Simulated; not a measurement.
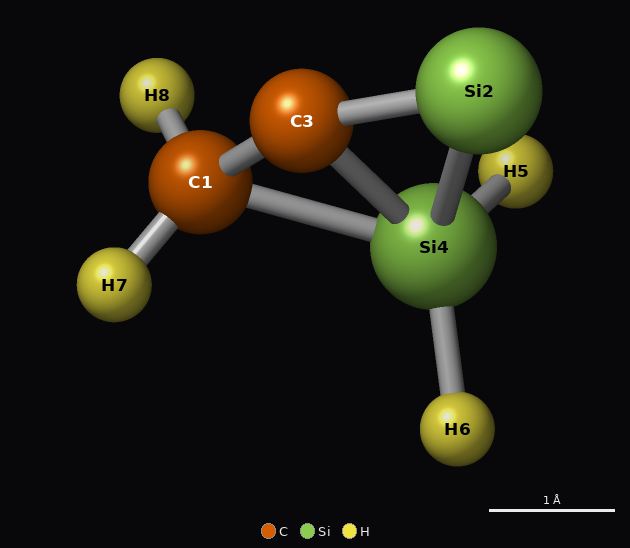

Orthographic view with a scale bar. The geometry was computed by an optimisation with PBE0-D4/def2-TZVP. No frequency run is at hand to confirm it as a minimum.

Write Cartesian coordinates in Å in the frame of the picture: x to the right, y up, z towards the viewer, origin at the mean of the atomic positions.

```xyz
8
C2H4Si2
C   -1.06   0.16  -0.12
Si   1.17   0.89   1.83
C   -0.25   0.65   0.95
Si   0.81  -0.35  -0.27
H    1.47   0.25  -1.45
H    1.00  -1.81  -0.14
H   -1.75  -0.66   0.08
H   -1.40   0.86  -0.88
```

Cost: the PBE0-D4/def2-TZVP run behind this (8 atoms in its input) took 32 s on 2 threads of Arm Neoverse V2. The host was shared with other jobs. The program was a development build.
